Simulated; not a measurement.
CH₆Sn: several calculations on one system

**1. Relaxation**

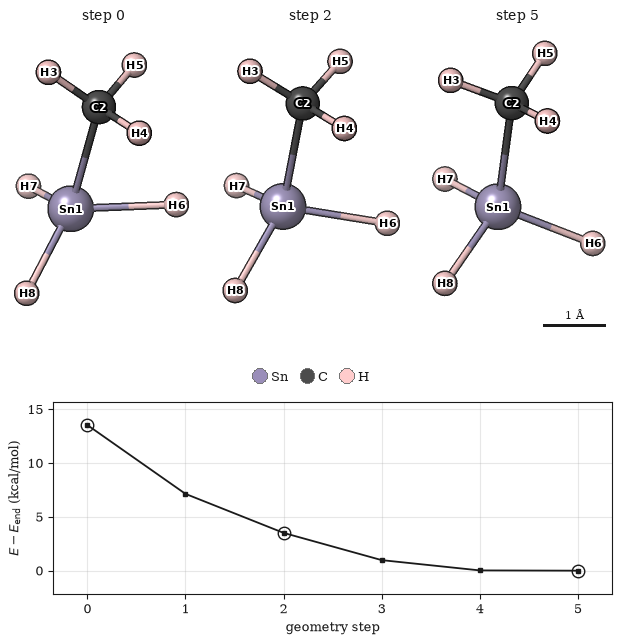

Frames of a relaxation of CH6Sn, marked on the history of the run. The picture is a ball-and-stick view, seen from a free direction.

The run was meant to prepare an end point of a later path (reaction) calculation, from a guessed geometry; whether the relaxed structure still is that end point isn't judged here.

Level of theory: RKS LDA/def2-SVP. Settings: no spin polarisation; force threshold 0.03 eV/Å; at most 50 steps.

Question: What happens along the run?

Answer: Over 5 geometry steps the energy falls by 13.5 kcal/mol. The largest force component goes from 1.3 to 0.025 eV/Å. The largest move after the best rigid fit is that of H6, 0.81 Å. Largest moves by element: H 0.81 Å, Sn 0.22 Å, C 0.08 Å. Among the contacts that change: Sn1–H7 1.712 → 1.719 Å, Sn1–C2 2.133 → 2.138 Å. Among the angles between lasting bonds that change: C2–Sn1–H6 74.6° → 109.9°, Sn1–C2–H3 119.5° → 109.9°, C2–Sn1–H8 117.7° → 110.1°. The run took 6.2 s on 1 thread of Intel(R) Xeon(R) Platinum 8375C CPU @ 2.90GHz (Ice Lake), on a shared host, peak memory 0.13 GiB. From step 0 to 2: H6 moves most (0.39 Å), energy −10.0 kcal/mol. From step 2 to 5: H6 moves most (0.42 Å), energy −3.51 kcal/mol.

| step | E − E(0), kcal/mol | largest force component, eV/Å |
| --- | --- | --- |
| 0 | 0.00 | 1.2842 |
| 1 | -6.39 | 0.7286 |
| 2 | -10.02 | 0.3443 |
| 3 | -12.55 | 0.1834 |
| 4 | -13.51 | 0.1458 |
| 5 | -13.53 | 0.0254 |

**2. Relaxation**

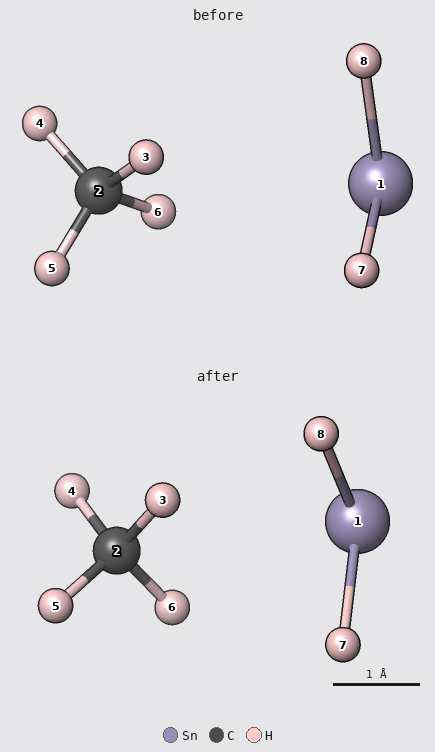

The structure of CH6Sn before (top) and after (bottom) a relaxation, at one scale.

The picture is a ball-and-stick view, seen at a tilt.

The run was meant to prepare an end point of a later path (reaction) calculation, from a guessed geometry; whether the relaxed structure still is that end point isn't judged here.

Theory: RKS LDA/def2-SVP.

The input:
```yaml
crystal:
  periodic: [false, false, false]
  atoms:
    - { symbol: Sn, position_ang: [-0.067371, -0.047475, -0.967151] }
    - { symbol: C, position_ang: [1.65193, 0.024197, 1.900313] }
    - { symbol: H, position_ang: [0.572446, -0.218981, 1.746418] }
    - { symbol: H, position_ang: [2.112507, -0.797045, 2.480839] }
    - { symbol: H, position_ang: [1.727399, 0.987995, 2.437487] }
    - { symbol: H, position_ang: [2.178174, 0.103212, 0.925748] }
    - { symbol: H, position_ang: [-1.145184, 1.218053, -0.316325] }
    - { symbol: H, position_ang: [-1.171501, -1.269956, -0.26903] }
basis:
  gaussian: { orbitals: def2-SVP }
hamiltonian:
  xc: lda
relax:
  f_tol: 0.03
  max_steps: 50
```

Run as
```bash
dft run input.yaml --threads 1 --pin off --max-ram 2048MiB --backend cpu --events-out ev --progress --plain --runs-dir out
```

**What changed between the two?**

The atom that moves furthest after the best rigid fit is H7 (0.62 Å). By element the largest moves are H 0.62 Å, Sn 0.41 Å, C 0.23 Å. Near-neighbour distances that change, for instance: Sn1–C2 3.344 → 2.855 Å, Sn1–H3 2.793 → 2.361 Å, Sn1–H6 2.941 → 2.543 Å, C2–H3 1.117 → 1.121 Å. Among the angles between lasting bonds that change: H3–C2–H6 110.6° → 114.8°, H3–C2–H5 108.8° → 105.9°. Over 13 accepted moves (16 points after the start) the energy falls by 0.139 eV. The largest force component goes from 0.29 to 0.0063 eV/Å. The line search rejected the trial steps at points 8, 11, 12 of the run, counted from 0. The forces were under the threshold at step 10 (counted from 0), but the run went on from there.

Limits of the set-up: the start holds two separate molecules, 2.8 Å apart at their closest, whose relative position is a soft coordinate and is computed without a dispersion correction.

**3. Path**

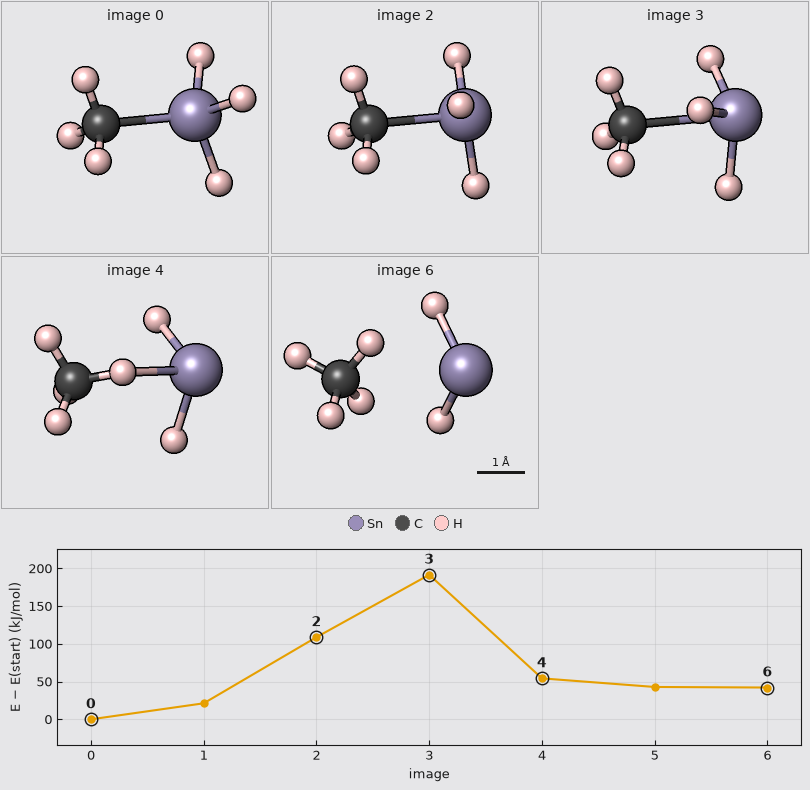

A nudged-elastic-band calculation for CH₆Sn. Images are numbered from 0 (start) to 6 (end). Style: ball-and-stick. Shown at a tilt.

Level of theory: RKS LDA/def2-SVP. Run with 5 movable images; climbing image; force threshold 0.03 eV/Å; iteration limit 60; starting path through a guess of the saddle point.

**What happens along the path, and what is the barrier?**

Forward barrier 191.6 kJ/mol, backward barrier 149.5 kJ/mol, with image 3 at the top; the reaction energy is +42.1 kJ/mol. Breaking: C–Sn (2.14 → 2.85 Å), H–Sn (1.72 → 2.54 Å). Forming: C–H (3.17 → 1.11 Å). The band converged in 19 iterations. The largest component of the band force went from 4 to 0.025 eV/Å. The climbing image converged on the top of the path. Its vibrational analysis gives one imaginary mode (1017i cm⁻¹), as a transition state must have.

Cost: 75 s on 1 thread of Intel(R) Xeon(R) Platinum 8375C CPU @ 2.90GHz (Ice Lake), on a shared host, peak memory 0.13 GiB.
